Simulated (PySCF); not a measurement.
## Geometry relaxation, with input and output: Si3H7F

Si3H7F, SMILES F[SiH2][SiH2][SiH3], computed with PBE0-D3(BJ)/def2-SVP geometry optimisation, gas phase (PySCF 2.14.0).

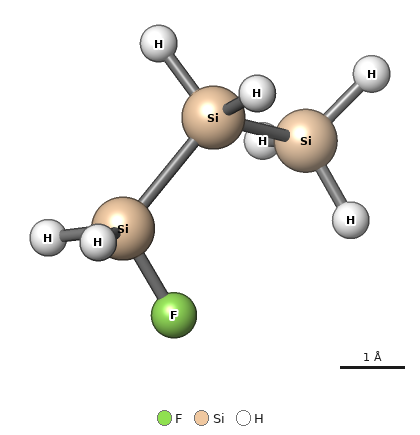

Figure 1. The input geometry (ball-and-stick view, seen at a tilt). Bond lengths as drawn: F–Si 1.63 Å, H–Si 1.45 to 1.49 Å and Si–Si 2.27 to 2.32 Å.

## The input
```
{"job": {"xc": "PBE0", "basis": "def2-SVP", "d3": "d3bj", "grid": 1, "shake": 0.01, "kind": "geom"}, "charge": 0, "multiplicity": 1}
F      1.729010    -1.518230    -0.963060
Si     1.920980    -0.436510     0.235160
Si     0.010010     0.881840     0.262760
Si    -1.913210    -0.145390    -0.372010
H      3.201390     0.174270    -0.126690
H      2.136100    -1.304060     1.384030
H      0.282710     2.081070    -0.552760
H     -0.076450     1.446290     1.626510
H     -2.397700    -1.104740     0.662250
H     -1.791610    -0.889370    -1.612340
H     -3.063110     0.789010    -0.559520
```

The first line tells a small driver script what to run in PySCF; the rest is the geometry in Å.

Hardware: 1 CPU thread, shared host.

Command:
```bash
OMP_NUM_THREADS=1 python <driver script> task.json out
```

## Log
```
step   0  E = -971.74421444  max force = 0.022812
step   1  E = -971.75317873  max force = 0.003087
step   2  E = -971.75360105  max force = 0.002174
step   3  E = -971.75372534  max force = 0.001014
step   4  E = -971.75379929  max force = 0.000531
step   5  E = -971.75385781  max force = 0.000914
step   6  E = -971.75392669  max force = 0.001387
step   7  E = -971.75398993  max force = 0.001221
step   8  E = -971.75404154  max force = 0.000517
step   9  E = -971.75407458  max force = 0.000404
step  10  E = -971.75409012  max force = 0.000553
step  11  E = -971.75409386  max force = 0.000340
optimisation converged
```

## Trajectory as extended XYZ (Å, eV, eV/Å), 12 frames, from step=0 to step=11
```
11
Properties=species:S:1:pos:R:3:forces:R:3 step=0 energy=-26442.50693
F     1.7290   -1.5182   -0.9631   -0.3652  -0.2992  -0.5408
Si    1.9210   -0.4365    0.2352    0.0362  -0.7051  -0.6998
Si    0.0100    0.8818    0.2628    0.7432   0.6109   0.3936
Si   -1.9132   -0.1454   -0.3720   -1.1730  -0.2919   0.3603
H     3.2014    0.1743   -0.1267    0.3707   0.7162   0.1283
H     2.1361   -1.3041    1.3840   -0.0374  -0.0962   0.9267
H     0.2827    2.0811   -0.5528    0.0298   0.2506  -0.4473
H    -0.0765    1.4463    1.6265   -0.1949   0.0107   0.4415
H    -2.3977   -1.1047    0.6623    0.1816  -0.0872   0.1551
H    -1.7916   -0.8894   -1.6123    0.2775  -0.3833  -0.7341
H    -3.0631    0.7890   -0.5595    0.1316   0.2746   0.0164
11
Properties=species:S:1:pos:R:3:forces:R:3 step=1 energy=-26442.75086
F     1.5914   -1.5738   -1.0480    0.0809  -0.0036   0.0443
Si    1.8829   -0.5224    0.1689   -0.1587   0.1157   0.0162
Si    0.0560    0.9367    0.2787    0.0731   0.1364   0.0278
Si   -1.9010   -0.1761   -0.3578   -0.0477   0.0521   0.0344
H     3.1310    0.2372   -0.1289    0.0817  -0.1172  -0.0068
H     2.0183   -1.2939    1.4389    0.0680  -0.0401  -0.0400
H     0.3132    2.1286   -0.5878   -0.0248  -0.0315  -0.1252
H    -0.0644    1.4731    1.6701   -0.0404  -0.0718   0.0815
H    -2.2845   -1.1455    0.7103   -0.0004  -0.0369   0.0251
H    -1.7081   -0.9157   -1.6375    0.0358   0.0049  -0.0452
H    -2.9952    0.8261   -0.5225   -0.0676  -0.0079  -0.0122
11
Properties=species:S:1:pos:R:3:forces:R:3 step=2 energy=-26442.76235
F     1.5981   -1.5741   -1.0345   -0.0016  -0.0079  -0.0146
Si    1.8817   -0.5135    0.1750   -0.0523   0.0095  -0.0190
Si    0.0520    0.9526    0.2780    0.0611   0.1118   0.0414
Si   -1.9059   -0.1685   -0.3554   -0.0327   0.0007   0.0172
H     3.1546    0.2019   -0.1301    0.0248  -0.0190   0.0175
H     2.0266   -1.2991    1.4348    0.0119   0.0104   0.0203
H     0.2994    2.1354   -0.6079   -0.0148  -0.0481  -0.0495
H    -0.0750    1.4764    1.6770   -0.0136  -0.0452   0.0043
H    -2.2742   -1.1528    0.7079    0.0087  -0.0056  -0.0083
H    -1.6953   -0.8972   -1.6411    0.0133   0.0147  -0.0136
H    -3.0223    0.8133   -0.5194   -0.0049  -0.0214   0.0042
11
Properties=species:S:1:pos:R:3:forces:R:3 step=3 energy=-26442.76574
F     1.5848   -1.5754   -1.0275   -0.0132   0.0024  -0.0087
Si    1.8740   -0.5100    0.1767    0.0005  -0.0268  -0.0098
Si    0.0530    0.9675    0.2762    0.0201   0.0521   0.0241
Si   -1.9015   -0.1662   -0.3535    0.0046  -0.0210  -0.0009
H     3.1625    0.1795   -0.1263   -0.0029   0.0059   0.0096
H     2.0145   -1.2902    1.4413   -0.0111   0.0143   0.0149
H     0.2927    2.1384   -0.6267   -0.0054  -0.0236  -0.0131
H    -0.0754    1.4799    1.6790   -0.0001  -0.0048  -0.0133
H    -2.2509   -1.1666    0.7012    0.0074  -0.0040  -0.0102
H    -1.6781   -0.8784   -1.6472   -0.0014   0.0130  -0.0022
H    -3.0358    0.7957   -0.5090    0.0016  -0.0075   0.0097
11
Properties=species:S:1:pos:R:3:forces:R:3 step=4 energy=-26442.76775
F     1.5632   -1.5770   -1.0189   -0.0093   0.0051  -0.0001
Si    1.8631   -0.5076    0.1797    0.0251  -0.0270   0.0079
Si    0.0551    0.9845    0.2727   -0.0133  -0.0064   0.0042
Si   -1.8911   -0.1682   -0.3529    0.0216  -0.0194  -0.0099
H     3.1642    0.1592   -0.1206   -0.0114   0.0115  -0.0016
H     1.9911   -1.2776    1.4525   -0.0183   0.0054   0.0031
H     0.2874    2.1436   -0.6458    0.0029   0.0006   0.0072
H    -0.0730    1.4914    1.6767    0.0040   0.0273  -0.0159
H    -2.2162   -1.1885    0.6902    0.0064  -0.0057  -0.0076
H    -1.6596   -0.8583   -1.6573   -0.0089   0.0081   0.0005
H    -3.0445    0.7727   -0.4919    0.0011   0.0006   0.0122
11
Properties=species:S:1:pos:R:3:forces:R:3 step=5 energy=-26442.76934
F     1.5413   -1.5788   -1.0067   -0.0029   0.0029   0.0037
Si    1.8519   -0.5054    0.1856    0.0284  -0.0100   0.0206
Si    0.0566    1.0015    0.2670   -0.0280  -0.0470  -0.0093
Si   -1.8780   -0.1737   -0.3543    0.0198  -0.0071  -0.0112
H     3.1633    0.1415   -0.1129   -0.0097   0.0086  -0.0069
H     1.9625   -1.2645    1.4667   -0.0141  -0.0031  -0.0049
H     0.2830    2.1503   -0.6645    0.0094   0.0139   0.0132
H    -0.0714    1.5118    1.6689    0.0017   0.0417  -0.0126
H    -2.1738   -1.2163    0.6751    0.0068  -0.0074  -0.0044
H    -1.6449   -0.8380   -1.6717   -0.0101   0.0043  -0.0005
H    -3.0508    0.7460   -0.4688   -0.0013   0.0032   0.0123
11
Properties=species:S:1:pos:R:3:forces:R:3 step=6 energy=-26442.77122
F     1.5182   -1.5818   -0.9855    0.0035  -0.0016   0.0037
Si    1.8390   -0.5015    0.1980    0.0179   0.0154   0.0267
Si    0.0571    1.0217    0.2557   -0.0285  -0.0713  -0.0162
Si   -1.8606   -0.1841   -0.3586    0.0048   0.0108  -0.0071
H     3.1618    0.1222   -0.0983   -0.0035   0.0024  -0.0066
H     1.9234   -1.2466    1.4893   -0.0017  -0.0091  -0.0090
H     0.2784    2.1583   -0.6908    0.0155   0.0172   0.0093
H    -0.0735    1.5475    1.6510   -0.0044   0.0409  -0.0064
H    -2.1110   -1.2588    0.6494    0.0076  -0.0081  -0.0015
H    -1.6342   -0.8095   -1.6957   -0.0076   0.0012  -0.0036
H    -3.0589    0.7067   -0.4303   -0.0034   0.0022   0.0106
11
Properties=species:S:1:pos:R:3:forces:R:3 step=7 energy=-26442.77294
F     1.5057   -1.5857   -0.9573    0.0072  -0.0040   0.0023
Si    1.8297   -0.4954    0.2164   -0.0006   0.0305   0.0202
Si    0.0556    1.0378    0.2396   -0.0167  -0.0628  -0.0132
Si   -1.8458   -0.1970   -0.3659   -0.0121   0.0218  -0.0002
H     3.1616    0.1094   -0.0762    0.0028  -0.0015  -0.0012
H     1.8870   -1.2259    1.5174    0.0121  -0.0091  -0.0072
H     0.2759    2.1619   -0.7218    0.0184   0.0084  -0.0016
H    -0.0821    1.5902    1.6238   -0.0104   0.0242  -0.0002
H    -2.0423   -1.3068    0.6156    0.0062  -0.0066  -0.0005
H    -1.6370   -0.7771   -1.7256   -0.0037   0.0002  -0.0064
H    -3.0687    0.6629   -0.3816   -0.0033  -0.0010   0.0080
11
Properties=species:S:1:pos:R:3:forces:R:3 step=8 energy=-26442.77434
F     1.5106   -1.5907   -0.9240    0.0081  -0.0021   0.0023
Si    1.8266   -0.4867    0.2394   -0.0173   0.0266   0.0046
Si    0.0517    1.0457    0.2199   -0.0016  -0.0260  -0.0042
Si   -1.8381   -0.2106   -0.3753   -0.0200   0.0205   0.0059
H     3.1635    0.1091   -0.0478    0.0061  -0.0006   0.0048
H     1.8634   -1.2027    1.5491    0.0206  -0.0042  -0.0019
H     0.2768    2.1563   -0.7566    0.0166  -0.0071  -0.0133
H    -0.0981    1.6317    1.5894   -0.0128   0.0001   0.0044
H    -1.9800   -1.3548    0.5758    0.0013  -0.0040  -0.0005
H    -1.6568   -0.7435   -1.7581   -0.0001   0.0005  -0.0066
H    -3.0801    0.6204   -0.3273   -0.0011  -0.0036   0.0044
11
Properties=species:S:1:pos:R:3:forces:R:3 step=9 energy=-26442.77524
F     1.5330   -1.5950   -0.8969    0.0048   0.0021   0.0036
Si    1.8316   -0.4779    0.2589   -0.0208   0.0088  -0.0076
Si    0.0466    1.0419    0.2042    0.0069   0.0135   0.0037
Si   -1.8412   -0.2205   -0.3833   -0.0137   0.0091   0.0079
H     3.1662    0.1249   -0.0242    0.0046   0.0032   0.0070
H     1.8647   -1.1834    1.5741    0.0180   0.0014   0.0026
H     0.2811    2.1406   -0.7843    0.0093  -0.0178  -0.0179
H    -0.1162    1.6551    1.5607   -0.0095  -0.0163   0.0053
H    -1.9507   -1.3868    0.5450   -0.0026  -0.0022  -0.0014
H    -1.6857   -0.7210   -1.7815    0.0019   0.0009  -0.0035
H    -3.0898    0.5963   -0.2883    0.0009  -0.0026   0.0002
11
Properties=species:S:1:pos:R:3:forces:R:3 step=10 energy=-26442.77566
F     1.5590   -1.5975   -0.8790   -0.0003   0.0035   0.0036
Si    1.8395   -0.4704    0.2714   -0.0102  -0.0064  -0.0083
Si    0.0419    1.0330    0.1953    0.0063   0.0285   0.0069
Si   -1.8492   -0.2265   -0.3883   -0.0019  -0.0026   0.0052
H     3.1677    0.1478   -0.0103    0.0005   0.0055   0.0042
H     1.8820   -1.1688    1.5901    0.0078   0.0043   0.0036
H     0.2850    2.1212   -0.8032    0.0003  -0.0160  -0.0133
H    -0.1312    1.6610    1.5441   -0.0031  -0.0161   0.0025
H    -1.9496   -1.4031    0.5281   -0.0030  -0.0004  -0.0023
H    -1.7087   -0.7114   -1.7937    0.0021   0.0002   0.0001
H    -3.0966    0.5891   -0.2702    0.0016  -0.0005  -0.0022
11
Properties=species:S:1:pos:R:3:forces:R:3 step=11 energy=-26442.77576
F     1.5696   -1.5981   -0.8701   -0.0016   0.0013   0.0019
Si    1.8427   -0.4657    0.2767   -0.0003  -0.0070  -0.0026
Si    0.0391    1.0295    0.1925    0.0018   0.0175   0.0059
Si   -1.8522   -0.2303   -0.3899    0.0030  -0.0052   0.0012
H     3.1669    0.1610   -0.0059   -0.0013   0.0042   0.0002
H     1.8928   -1.1592    1.5979    0.0008   0.0036   0.0022
H     0.2847    2.1102   -0.8135   -0.0033  -0.0069  -0.0057
H    -0.1384    1.6613    1.5388    0.0004  -0.0063  -0.0007
H    -1.9518   -1.4105    0.5219   -0.0021   0.0003  -0.0013
H    -1.7148   -0.7093   -1.7977    0.0014  -0.0012   0.0012
H    -3.0990    0.5855   -0.2664    0.0012  -0.0002  -0.0023
```

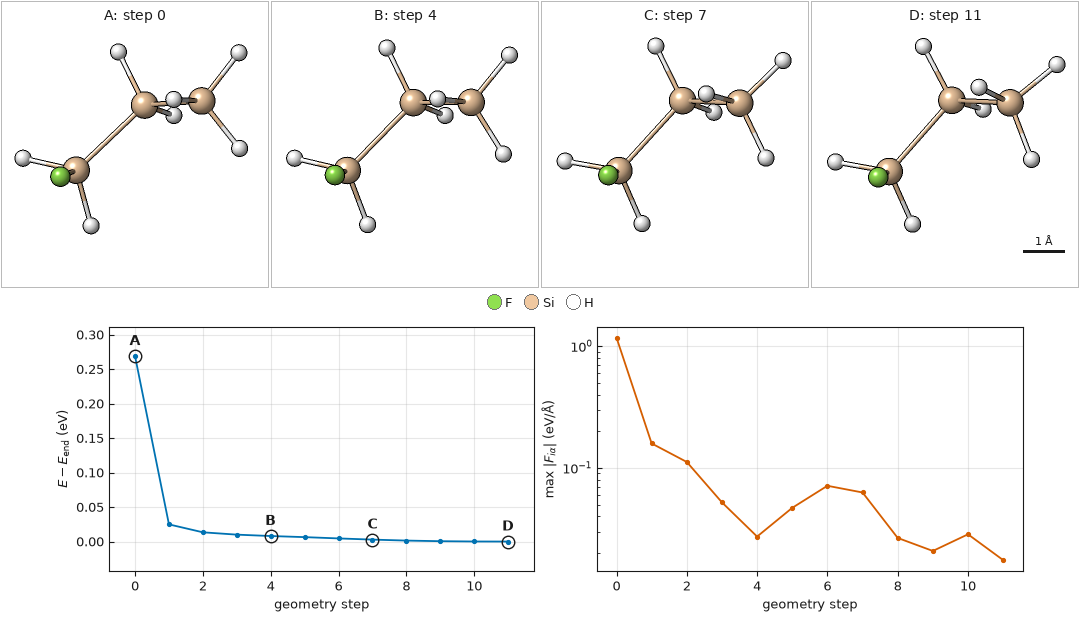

Figure 2. Frames of the relaxation (ball-and-stick view, seen at a tilt) above the curves, on which the letters mark them (steps are counted from 0).

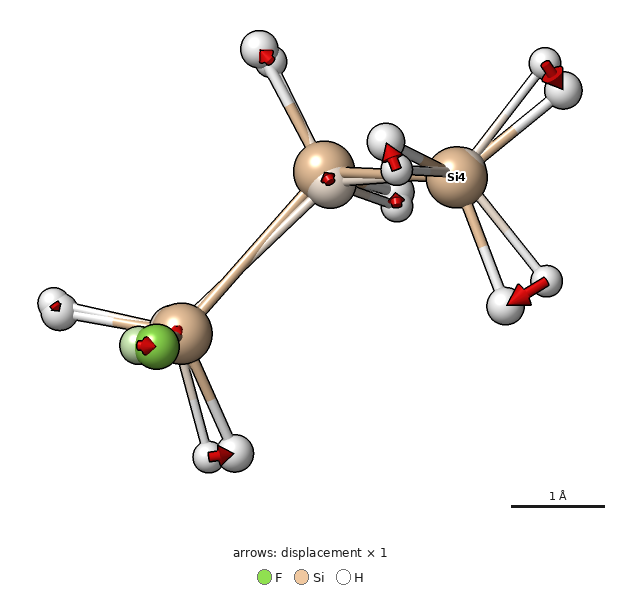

Figure 3. Start (faint) and end (solid) with the displacements as red arrows, at true length (ball-and-stick view, seen at a tilt). The two geometries are laid on each other by the best rigid fit. After 11 geometry steps the energy has fallen by 0.269 eV. Largest force component: 1.2 eV/Å at the start, 0.018 eV/Å at the end. H9 moves most after the best rigid fit: 0.53 Å. Largest moves by element: H 0.53 Å, F 0.22 Å, Si 0.16 Å. Among the contacts that change: Si3–Si4 2.271 → 2.346 Å, Si4–H10 1.451 → 1.493 Å, Si2–H5 1.464 → 1.492 Å, Si2–Si3 2.322 → 2.344 Å. Among the angles that change: Si2–Si3–Si4 115.9° → 106.7°, H7–Si3–H8 102.1° → 108.6°, F1–Si2–H5 101.5° → 107.8°. (Atoms are counted from 1 in the order of the input.)

## Results in brief

```csv
quantity,value
outcome,converged
total energy,−971.754094 hartree
dipole moment,1.35 D
point group,C1
wall time,39 s
peak memory,0.43 GiB
```

Hardware used: one thread of Arm Neoverse V2. The machine was shared with other jobs.
